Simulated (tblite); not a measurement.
# C2H6SSi (SMILES C1[SiH2]CS1): GFN1-xTB

What is the energy change on altering one bond length of C2H6SSi at GFN1-xTB? The job is set up through a Python script.

Program for the calculation: tblite 0.8.0.

27 further runs of the same task are left out: 27 set aside as unsound or not needed.

### 1 The molecule

The species is C2H6SSi (10 atoms), meant as a singlet with charge 0. SMILES: `C1[SiH2]CS1`. Geometry: relaxed at GFN2-xTB.

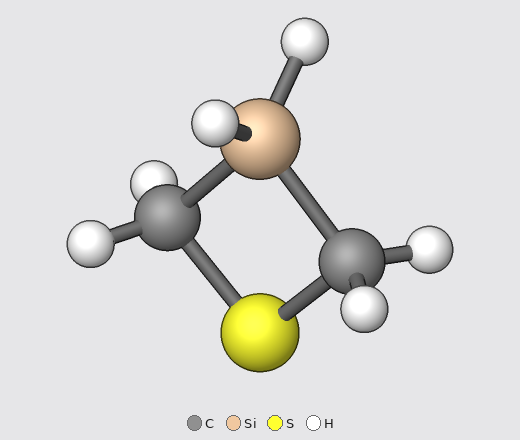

Viewed from a chosen angle; carbon grey, silicon light orange, sulfur yellow, hydrogen white.

### 2 Energy and gradient at GFN1-xTB

input.xyz

```xyz
10

C     -1.100000     0.376430    -0.690280
Si     0.025830    -1.001670     0.012110
C      1.079150     0.448650     0.681000
S     -0.036930     1.726600    -0.031320
H     -1.168040     0.455090    -1.771720
H     -2.100900     0.456150    -0.272740
H      0.698650    -1.788750    -1.018560
H     -0.606400    -1.801010     1.058960
H      2.079840     0.563560     0.272570
H      1.128800     0.564960     1.759970
```

calc.py

```python
import json
import numpy as np
from tblite.interface import Calculator
from tblite.interface import symbols_to_numbers

symbols = list(map(str, np.loadtxt("input.xyz", skiprows=2, usecols=0, dtype=str, ndmin=1)))
numbers = np.array(symbols_to_numbers(symbols))
positions = np.loadtxt("input.xyz", skiprows=2, usecols=(1, 2, 3), ndmin=2) / 0.52917721

tb = Calculator("GFN1-xTB", numbers, positions, charge=0, uhf=0)
tb.set("verbosity", 0)
tb.set("accuracy", 0.1)
tb.add("spin-polarization", 1.0)
wfn = tb.singlepoint()

print(f"Energy: {wfn.get('energy') * 2625.4996:.8f} kJ/mol")
eps = np.atleast_2d(wfn.get("orbital-energies")) * 27.211386
occ = np.atleast_2d(wfn.get("orbital-occupations"))
filled = occ.sum(axis=0) if eps.shape[0] == 1 else occ[0]
homo = np.nonzero(filled > 0.5)[0].max()
print("  MO   occupation   energy/eV")
for i in range(max(0, homo - 4), min(eps.shape[1], homo + 5)):
    print(f"{i + 1:4d} {filled[i]:10.4f} {eps[0, i]:12.4f}")
mu = wfn.get("dipole") * 2.541746
print(f"|mu|: {np.linalg.norm(mu):.4f} D, components " + " ".join(f"{c:.4f}" for c in mu))
q = wfn.get("charges")
g = wfn.get("gradient")
print("atom     charge      dE/dx        dE/dy        dE/dz   (Eh/bohr)")
for i, s in enumerate(symbols):
    print(f"{s:<2}{i + 1:<3} {q[i]:9.4f} {g[i, 0]:12.7f} {g[i, 1]:12.7f} {g[i, 2]:12.7f}")
print(f"gradient norm {np.linalg.norm(g):.6f} Eh/bohr")
out = {k: np.asarray(wfn.get(k)).tolist() for k in ("energy", "gradient", "charges", "dipole", "orbital-energies", "orbital-occupations")}
out.update(symbols=symbols, positions=(positions * 0.529177210903).tolist())
json.dump(out, open("results.json", "w"))
```

The run is started by

```console
$ python calc.py
```

What it wrote:

```text
Energy: -34088.36436550 kJ/mol
  MO   occupation   energy/eV
   8     1.0000     -13.1980
   9     1.0000     -12.9075
  10     1.0000     -11.7282
  11     1.0000     -11.6170
  12     1.0000     -10.4713
  13     0.0000      -6.2110
  14     0.0000      -5.1689
  15     0.0000      -4.6178
  16     0.0000      -3.9557
|mu|: 1.2602 D, components 0.0262 -1.2595 0.0296
atom     charge      dE/dx        dE/dy        dE/dz   (Eh/bohr)
C 1     -0.0979    0.0051320    0.0099137    0.0027252
Si2      0.2668    0.0002905   -0.0126706    0.0002312
C 3     -0.0979   -0.0053718    0.0095449   -0.0030922
S 4     -0.0995    0.0000260    0.0037578    0.0001201
H 5      0.0377    0.0042233   -0.0029612    0.0050261
H 6      0.0376    0.0057993   -0.0029872    0.0017489
H 7     -0.0610    0.0024352    0.0009320   -0.0040072
H 8     -0.0611   -0.0025395    0.0009111    0.0039674
H 9      0.0377   -0.0059030   -0.0032279   -0.0016554
H 10     0.0377   -0.0040921   -0.0032127   -0.0050641
gradient norm 0.026086 Eh/bohr
```

Wall time 0.35 s (1 thread of Intel Xeon at 2.50GHz (Skylake/Cascade Lake), shared host).

### 3 The distorted shape, same level

run.py

```python
"""GFN1-xTB energy and gradient"""
import json
import numpy as np
from tblite.interface import Calculator

symbols = ["C", "Si", "C", "S", "H", "H", "H", "H", "H", "H"]
numbers = np.array([6, 14, 6, 16, 1, 1, 1, 1, 1, 1])
positions = np.array([  # bohr
    [-1.133053, 0.636031, -1.698930],
    [0.994457, -1.968201, -0.371605],
    [2.984943, 0.772507, 0.892414],
    [0.875858, 3.187482, -0.453676],
    [-1.261630, 0.784677, -3.742555],
    [-3.970126, 0.861999, -0.515404],
    [2.265903, -3.455566, -2.319289],
    [-0.200285, -3.478734, 1.606655],
    [4.875973, 0.989655, 0.120593],
    [3.078768, 0.992301, 2.931372],
])

calculator = Calculator("GFN1-xTB", numbers, positions, charge=0, uhf=0)
calculator.set("verbosity", 0)
calculator.set("accuracy", 0.1)
calculator.add("spin-polarization", 1.0)
res = calculator.singlepoint()

print(f"E(total): {res.get('energy') * 2625.4996:.8f} kJ/mol")
eps = np.atleast_2d(res.get("orbital-energies")) * 27.211386
occ = np.atleast_2d(res.get("orbital-occupations"))
filled = occ.sum(axis=0) if eps.shape[0] == 1 else occ[0]
homo = np.nonzero(filled > 0.5)[0].max()
print(f"HOMO {eps[0, homo]:.4f} eV")
if homo + 1 < eps.shape[1]:
    print(f"LUMO {eps[0, homo + 1]:.4f} eV, gap {eps[0, homo + 1] - eps[0, homo]:.4f} eV")
mu = res.get("dipole") * 2.541746
print(f"dipole: {np.linalg.norm(mu):.4f} D, components " + " ".join(f"{c:.4f}" for c in mu))
q = res.get("charges")
g = res.get("gradient")
print("atom     charge      dE/dx        dE/dy        dE/dz   (Eh/bohr)")
for i, s in enumerate(symbols):
    print(f"{s:<2}{i + 1:<3} {q[i]:9.4f} {g[i, 0]:12.7f} {g[i, 1]:12.7f} {g[i, 2]:12.7f}")
print(f"gradient norm {np.linalg.norm(g):.6f} Eh/bohr")
out = {k: np.asarray(res.get(k)).tolist() for k in ("energy", "gradient", "charges", "dipole", "orbital-energies", "orbital-occupations")}
out.update(symbols=symbols, positions=(positions * 0.529177210903).tolist())
json.dump(out, open("results.json", "w"))
```

The run is started by

```console
$ python run.py
```

What it wrote:

```text
E(total): -33913.93565642 kJ/mol
HOMO -10.5959 eV
LUMO -6.4702 eV, gap 4.1257 eV
dipole: 1.3921 D, components 0.7461 -1.1719 -0.0903
atom     charge      dE/dx        dE/dy        dE/dz   (Eh/bohr)
C 1     -0.0555    0.0575207   -0.0008465   -0.0283767
Si2      0.2649    0.0084903   -0.0139373   -0.0008763
C 3     -0.0969   -0.0036920    0.0089281   -0.0033676
S 4     -0.0869    0.0064646    0.0096417    0.0037321
H 5      0.0353    0.0139230   -0.0049228   -0.0000191
H 6     -0.0188   -0.0735479    0.0066212    0.0348577
H 7     -0.0600    0.0027771    0.0003037   -0.0037828
H 8     -0.0600   -0.0028279    0.0007831    0.0040169
H 9      0.0390   -0.0051563   -0.0033636   -0.0012311
H 10     0.0389   -0.0039514   -0.0032076   -0.0049531
gradient norm 0.107972 Eh/bohr
```

Run time: 0.33 s. Hardware: 1 thread of Intel Xeon at 2.50GHz (Skylake/Cascade Lake), shared host.

### 4 Outcome

Level: GFN1-xTB.

```
                                                         quantity         value
                                        first shape: total energy  -12.98357 Eh
                                       first shape: dipole moment        1.26 D
                                         first shape: HOMO energy     -10.47 eV
                                         first shape: LUMO energy      -6.21 eV
                                       first shape: HOMO–LUMO gap       4.26 eV
                            first shape: largest force on an atom    0.652 eV/Å
                                    distorted shape: total energy  -12.91714 Eh
                                   distorted shape: dipole moment        1.39 D
                                     distorted shape: HOMO energy     -10.60 eV
                                     distorted shape: LUMO energy      -6.47 eV
                                   distorted shape: HOMO–LUMO gap       4.13 eV
                        distorted shape: largest force on an atom    4.199 eV/Å
energy change with the C1–H6 bond stretched from 1.087 to 1.631 Å      1.808 eV
```

**Reading.** With the C1–H6 bond stretched from 1.087 to 1.631 Å the energy rises by 1.81 eV (42 kcal/mol). The first shape isn't relaxed at this level, so the change isn't measured from a minimum. The largest force (first shape) is 0.65 eV/Å: the shape isn't a stationary point for this species at this level. Mulliken charges (first shape) run from -0.10 on S4 to +0.27 on Si2. Mulliken charges (distorted shape) run from -0.10 on C3 to +0.26 on Si2.
